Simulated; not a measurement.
Single-point calculation of Gd

The run: single-point calculation of Gd (Im-3m, 2 atoms in the cell). Method and program: DFT PBE+U, scalar-relativistic, plane waves, PAW, Ueff = 7 eV on Gd f, spin-polarised.

The structure was built on a prototype by a generator; it need not be a known phase. It belongs to a series of runs on one base structure; here: coarse mesh, to find the state of the open shells. Figures and captions count atoms from 1; the log counts them from 0 in places.

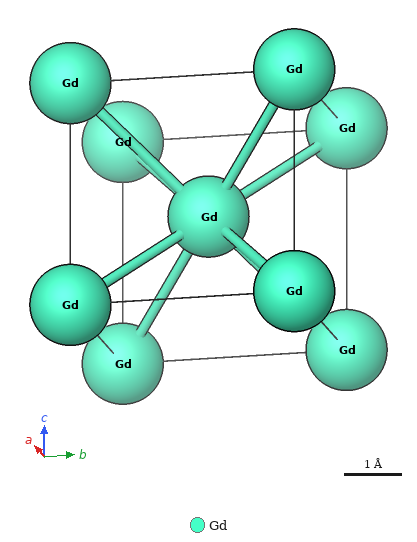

Figure 1. The input geometry (ball-and-stick view of the cell of the calculation, set on other vectors, seen at an oblique angle). An atom can appear more than once, as a periodic image. Near neighbours in the periodic cell (some may lie outside the picture): Gd has 8 Gd at 3.52 Å.

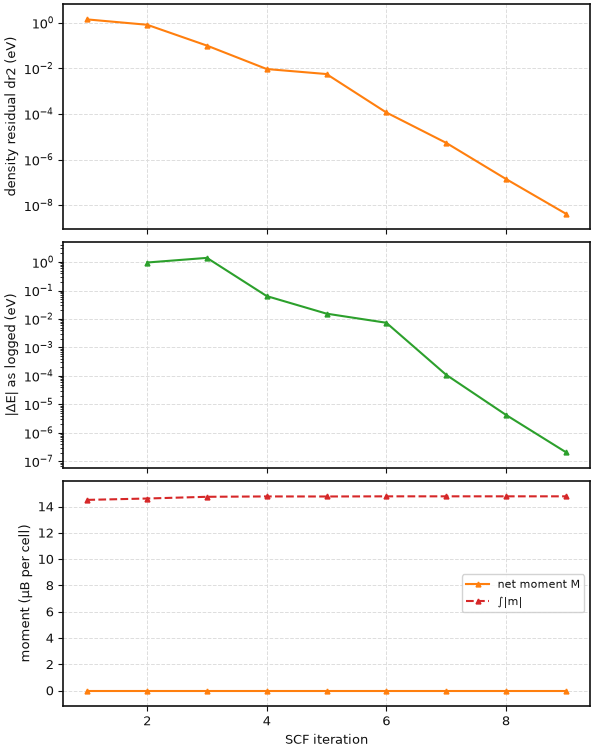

Figure 2. Convergence of the self-consistent field: density residual dr2, size of the energy change and magnetic moment against the SCF iteration. The residual falls at every step. The net moment stays at 0.0 μB per cell.

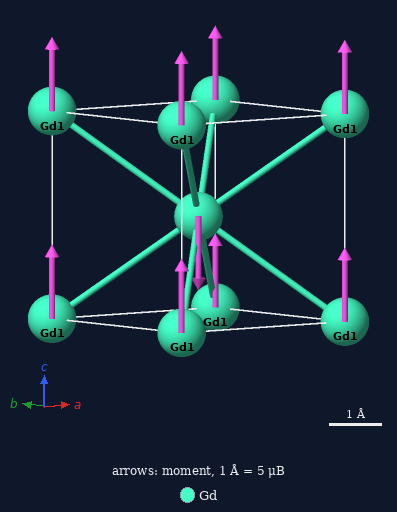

Figure 3. Magnetic moments of the sites as pink arrows (ball-and-stick view of the cell of the calculation, set on other vectors, seen at an oblique angle; atoms are numbered from 1 in the order of the input); small moments hardly show. The run is collinear, so the axis drawn is arbitrary. Site moments: Gd1 (7.27 μB); Gd2 (−7.27 μB). They are counted near the atoms and needn't add up to the moment of the cell.

These pictures come from the run below.

### The input
```yaml
crystal:
  lattice:
    - [0.0, 4.0643968664, 0.0]
    - [4.0643968664, 0.0, 0.0]
    - [4.0643968664, 4.0643968664, -4.0643968664]
  atoms:
    - { symbol: Gd, position: [0.0, 0.0, 0.0], spin: 7.0 }
    - { symbol: Gd, position: [0.0, 0.0, 0.5], spin: -7.0 }
basis:
  ecutwfc: 420
  ecutrho_ratio: 4
kpoints:
  mp_grid: { grid: [5, 5, 5] }
hamiltonian:
  xc: pbe
  hubbard: { sites: [{ species: Gd, l: f, u_eff: 7.0 }] }
scf:
  occupations: { method: gaussian, width: 0.05 }
output:
  forces: true
  stress: true
  eigenvalues: true
  populations: true
  hubbard: { sites: [{ species: Gd, l: f }] }
magnetization:
  spin_polarized: true
```

Launch command:
```bash
dft run input.yaml --threads 4 --pin off --max-ram 9216MiB --backend cpu --events-out ev --progress --plain --runs-dir out
```

### Output
```
Gd: projections on atomic orbitals take those of the free atom [Kr 4d10] 4f7 5s2 5p6 5d1 6s2, of charge +0.00 (hamiltonian.pseudopotentials.projection_atoms); the dataset's partial waves leave at most 2.5e-4 of an orbital's norm unspanned inside its sphere
Engine: dft, aarch64-unknown-linux-gnu
Pseudopotentials: kind: paw
Pseudopotential: Gd, paw, valence charge 18, recommended cutoff 420 eV (normal), Gd.paw
Functional definition: PBE
  parameter kappa = 0.804
  parameter beta = 0.06672455060314922
  exchange = pbe_x(kappa = kappa, mu = beta*pi^2/3)
  correlation = pbe_c(beta = beta)
Crystal: 2 atoms, lattice volume = 67.141 Å³
Basis set: ecut = 420 eV, 1357 PW (Γ), exchange–correlation on 60×60×96 points (8 copies of the dense FFT grid, shifted against one another)
Bands: 30, of which v1, the nominal top of the filled ones, is band 18 counted from 1 (17 counted from 0)
Symmetry: 48 space group operations
Space group: Pm-3m (ITA 221), of the structure as read, at distance tolerance 4.1e-5 Å
Magnetic group: BNS 221.97 (UNI 1599), of the structure as read, at distance tolerance 4.1e-5 Å
k-points: 10 of 125
Non-local potential: Gd, projectors of the file, l = 0: 3, l = 1: 2, l = 2: 2, l = 3: 3
PAW form: soft (Blöchl's): semilocal exchange-correlation on the pseudo side does not see the compensation charge
PAW one-centre angular grid: Gd, 590 points (default); XC on 64 Gauss nodes
Initial density: superposition of atomic densities (chi_scale 0.1, normalization cell)
Starting moments: Σ|m| = 14 μB on 2 of 2 sites
Starting magnetic order: antiferromagnet; a translation exchanges its spin sublattices: spin-degenerate at every k-point
Initial wavefunctions: pseudopotential atomic-orbital guess
Functional: x = pbe(κ = 0.804, μ = 0.2195149727645171), c = pbe(β = 0.06672455060314922)
SCF iter   1: F=—  HF=-18661.587467 eV  |F-HF|=—  |Δ(HF+E_count)|=         —  Δρ=4.04e-2 (↑4.04e-2 ↓4.04e-2)  dr2=1.40e0  dr2_m=6.69e-1  M=0.000 μB ∫|m|=14.504 μB  β_m=0.30  ethr=3.10e-3  ⟨swp⟩=4.8  Hψ=1115  notcnv=0  defer=2
Mixer restart at iter 1: flushing history
preconditioner: auto → Kerker (q_TF=auto, 2.459 Å⁻¹)  [metal: Δε(μ)=0.073 eV  Ē_g=14.438 eV  σ=0.050 eV  W_gap=0.50  n_scr=18 (ndim 8)  ℏωp=25.6 eV  f_vac=0.000  D(μ)=9.13/eV (n_scr^D=146)]
spin=Collinear: Kerker preconditioning applied to the charge; magnetization (m = ρ↑ − ρ↓) channel mixes plain (no charge-response kernel on spin).
SCF iter   2: F=—  HF=-18662.550540 eV  |F-HF|=—  |Δ(HF+E_count)|=   9.63e-1  Δρ=3.24e-2 (↑3.24e-2 ↓3.24e-2)  dr2=8.17e-1  dr2_m=4.59e-1  M=0.000 μB ∫|m|=14.608 μB  β_m=0.51  ethr=3.10e-3  ⟨swp⟩=3.2  Hψ=512  notcnv=0  defer=62
SCF iter   3: F=—  HF=-18663.955240 eV  |F-HF|=—  |Δ(HF+E_count)|=    1.40e0  Δρ=5.50e-3 (↑5.50e-3 ↓5.50e-3)  dr2=9.98e-2  dr2_m=2.74e-4  M=0.000 μB ∫|m|=14.739 μB  β_m=0.54  ethr=2.27e-3  ⟨swp⟩=3.5  Hψ=589  notcnv=0  defer=62
SCF iter   4: F=—  HF=-18663.891545 eV  |F-HF|=—  |Δ(HF+E_count)|=   6.37e-2  Δρ=2.59e-3 (↑2.59e-3 ↓2.59e-3)  dr2=9.38e-3  dr2_m=2.22e-3  M=0.000 μB ∫|m|=14.766 μB  β_m=0.77  ethr=2.77e-4  ⟨swp⟩=3.6  Hψ=694  notcnv=0  defer=56
SCF iter   5: F=—  HF=-18663.906912 eV  |F-HF|=—  |Δ(HF+E_count)|=   1.54e-2  Δρ=2.16e-3 (↑2.16e-3 ↓2.16e-3)  dr2=5.66e-3  dr2_m=1.91e-3  M=0.000 μB ∫|m|=14.762 μB  β_m=0.77  ethr=2.61e-5  ⟨swp⟩=2.5  Hψ=567  notcnv=0  defer=56
SCF iter   6: F=—  HF=-18663.914286 eV  |F-HF|=—  |Δ(HF+E_count)|=   7.37e-3  Δρ=2.70e-4 (↑2.70e-4 ↓2.70e-4)  dr2=1.17e-4  dr2_m=1.87e-5  M=0.000 μB ∫|m|=14.773 μB  β_m=0.89  ethr=1.57e-5  ⟨swp⟩=2.3  Hψ=550  notcnv=0  defer=56
SCF iter   7: F=—  HF=-18663.914396 eV  |F-HF|=—  |Δ(HF+E_count)|=   1.10e-4  Δρ=4.82e-5 (↑4.82e-5 ↓4.82e-5)  dr2=5.48e-6  dr2_m=1.01e-7  M=0.000 μB ∫|m|=14.774 μB  β_m=0.94  ethr=3.25e-7  ⟨swp⟩=2.7  Hψ=504  notcnv=0  defer=56
SCF iter   8: F=—  HF=-18663.914400 eV  |F-HF|=—  |Δ(HF+E_count)|=   4.30e-6  Δρ=9.26e-6 (↑9.26e-6 ↓9.26e-6)  dr2=1.43e-7  dr2_m=2.08e-8  M=0.000 μB ∫|m|=14.774 μB  β_m=0.97  ethr=1.52e-8  ⟨swp⟩=2.0  Hψ=481  notcnv=0  defer=56
SCF iter   9: F=-18663.914401 eV  HF=-18663.914400 eV  |F-HF|=1.76e-8  |Δ(HF+E_count)|=   2.12e-7  Δρ=2.48e-6 (↑2.48e-6 ↓2.48e-6)  dr2=4.33e-9  dr2_m=2.48e-9  M=0.000 μB ∫|m|=14.774 μB  ethr=2.78e-10  ⟨swp⟩=10.2  Hψ=1802  notcnv=0
SCF 1 converged in 9 iterations: F = -18663.914401 eV  dr2 = 4.33e-9
  greatest PAW one-centre occupation: 0.999 electrons in one spin orbital (limit 2), on the Gd atom at site 1 (counted from 0), in its partial waves of l = 0
SCF converged after 9 iterations
Magnetization: 0.0000 μB (18.0000 up, 18.0000 down)
Absolute magnetization: 14.7743 μB (∫|ρ↑−ρ↓|, with the PAW one-centre terms)
Spin contamination: 7.2087 ħ² per cell (⟨S²⟩ above its minimum at these occupations)
Per-site moments (μB) at R_I (Å): [(7.273289016593118, 1.4519467616627602), (-7.273289016593118, 1.4519467616627602)]
Free energy (F): -18663.914401 eV
Harris-Foulkes:  -18663.914400 eV  (|F-HF|=1.76e-8)
Internal energy: -18663.905130 eV  (E = F + TS)
E sigma→0 (E₀):  -18663.909765 eV
Entropy (-TS):   -0.009270 eV (-4.635 meV/atom)
Fermi energy:    12.185518 eV
--- Per-component energies (eV) ---
  E_band       = -130.596797
  E_kinetic    = 807.838362
  E_local      = -4255.244163  (includes V_loc(G=0)·N_el)
  E_nonlocal   = 570.897585
  E_hartree    = 1751.874822
  E_xc         = -467.124975
  E_vxc        = -506.508056  (∫ρ·V_xc dr)
  E_hubbard    = 0.084222  (on-site DFT+U / exact-exchange correction)
  E_vhub       = -48.869611  (the Hubbard potential's part of the band-sum identity)
  E_paw        = -12894.787166  (= ΣΔE_a)
  E_vpaw       = -202.459328  (= ΣTr[D̂ρ^β])
  E_aug_tail   = 0.000000  (compensation charges beyond the density's cutoff)
  E_ewald      = -4177.443818
  E_smearing   = -0.009270  (= −TS)
  E_closure    = 0.000000  (closes the sum)
  Σ components = -18663.914401   (vs F -18663.914401, Δ=0.00e0)
--- Forces (eV/Å), atoms counted from 1 ---
  atom   1  Gd    -0.00000000     0.00000000    -0.00000000
  atom   2  Gd     0.00000000    -0.00000000     0.00000000
  max |Σ_I F_I| component: 2.58e-29 eV/Å
--- Stress (GPa, compression-positive) ---
       -0.379265       0.000000       0.000000
        0.000000      -0.379265      -0.000000
        0.000000      -0.000000      -0.379265
  P = ⅓ Tr σ = -0.3793 GPa (-3.793 kbar)
--- Band table (eV; the first three rows and the last of 20) ---
  k-point 0 ↑: bands = ["-33.4214", "-30.2451", "-10.7486", "-10.7486", "-10.7486", "-8.3322", "-8.3322", "-8.3322", "3.3351", "3.3351", "3.3351", "3.3404", "3.3565", "3.3565", "3.3565", "7.4370", "10.5061", "10.5061", "13.7889", "13.7889", "13.7889", "15.5902", "15.5902", "15.5902", "15.6247", "15.6247", "15.6247", "15.6448", "16.0346", "16.0346"]
  k-point 1 ↑: bands = ["-33.4196", "-30.2438", "-10.7810", "-10.7383", "-10.7383", "-8.3970", "-8.3387", "-8.3387", "3.3317", "3.3384", "3.3389", "3.3389", "3.3457", "3.3590", "3.3590", "7.9962", "10.8136", "10.8471", "13.6519", "13.6519", "14.0187", "14.9196", "15.4681", "15.4681", "15.5225", "15.6382", "15.6382", "15.6651", "15.8125", "16.2972"]
  k-point 2 ↑: bands = ["-33.4168", "-30.2417", "-10.8329", "-10.7214", "-10.7214", "-8.4996", "-8.3496", "-8.3496", "3.3262", "3.3288", "3.3350", "3.3422", "3.3422", "3.3655", "3.3655", "9.4122", "10.8330", "11.6566", "13.3880", "13.5711", "13.5711", "14.5351", "14.6032", "14.6032", "15.3621", "15.6802", "15.6802", "15.7801", "15.8115", "15.8642"]
  k-point 9 ↓: bands = ["-33.4092", "-30.2323", "-10.8249", "-10.8163", "-10.8163", "-8.4676", "-8.4676", "-8.4544", "3.3273", "3.3428", "3.3428", "3.3428", "3.3541", "3.3541", "3.3547", "11.5519", "11.7747", "12.0188", "12.0188", "12.3026", "12.3026", "15.4608", "15.6302", "15.6302", "15.6647", "15.6658", "15.6699", "15.6699", "16.1555", "16.1555"]
Occupation matrices written to [file]
--- Löwdin populations: 2 sites ---
  site symbol       q [e]    m [muB]
     0     Gd     17.9685     7.4772
     1     Gd     17.9685    -7.4772
  spilling = 0.001750 (of n_electrons = 36.000000)
--- Occupation matrices: 2 shells (run DFT+U table (all-electron-ortho-atomic); ε = 5.49e-4) ---
  Gd0 f_4F: site group Oh (m-3m)
  Gd0 f_4F up     Tr n = 6.9967  λ = 0.999 1.000 1.000 1.000 1.000 1.000 1.000  [7× z3 0.14 (T1u 0.43) T1u(0.43)]
  Gd0 f_4F dn     Tr n = 0.0087  λ = 0.000 0.001 0.001 0.001 0.002 0.002 0.002  [4× z3 0.25 (T1u 0.75) T1u(0.75) | 3× z(x2-y2) 0.33 (T2u 1.00) T2u(1.00)]
  Gd1 f_4F: site group Oh (m-3m)
  Gd1 f_4F up     Tr n = 0.0087  λ = 0.000 0.001 0.001 0.001 0.002 0.002 0.002  [4× z3 0.25 (T1u 0.75) T1u(0.75) | 3× z(x2-y2) 0.33 (T2u 1.00) T2u(1.00)]
  Gd1 f_4F dn     Tr n = 6.9967  λ = 0.999 1.000 1.000 1.000 1.000 1.000 1.000  [7× z3 0.14 (T1u 0.43) T1u(0.43)]
  Tr n, λ and their labels are of the run-group-symmetrised matrices; stabiliser: 96 of 192 elements of G0×{1,Θ} (closed), max defect 4.3e-15 at τ = 1.2e-4
```

### File populations.tsv
```
# site	symbol	l	j	q_up	q_dn
# orbitals = lowdin
# n_electrons = 36.000000
# spilling = 0.001750
# projection_atom_Gd: [Kr 4d10] 4f7 5s2 5p6 5d1 6s2
0	Gd	0_5S	-	0.980343	0.983850
0	Gd	0_6S	-	0.407869	0.364876
0	Gd	1_5P	-	2.981264	2.974861
0	Gd	2_5D	-	1.355520	0.911830
0	Gd	3_4F	-	6.997865	0.010224
1	Gd	0_5S	-	0.983850	0.980343
1	Gd	0_6S	-	0.364876	0.407869
1	Gd	1_5P	-	2.974861	2.981264
1	Gd	2_5D	-	0.911830	1.355520
1	Gd	3_4F	-	0.010224	6.997865
```

### Summary

- outcome: converged
- space group (tolerance 0.01 Å): Im-3m (229)
- electrons treated: 36
- free energy: −18663.9144 eV
- Fermi energy: 12.186 eV
- gap on the k-point mesh: none (metallic)
- net moment of the cell: 0.00 μB
- integrated absolute moment: 14.77 μB
- pressure: −0.38 GPa
- largest force (length of the vector): under 0.001 eV/Å
- hardware: 4 threads of Arm Neoverse V2, 112 GiB of memory available, shared host
- wall time: 2 s (CPU time 5.4 s)
- peak memory: 0.41 GiB

The electronic state found may not be the lowest one. Warnings of the run: another magnetic order may lie lower. DFT+U on an f shell has many self-consistent states, and spin–orbit coupling is left out here.
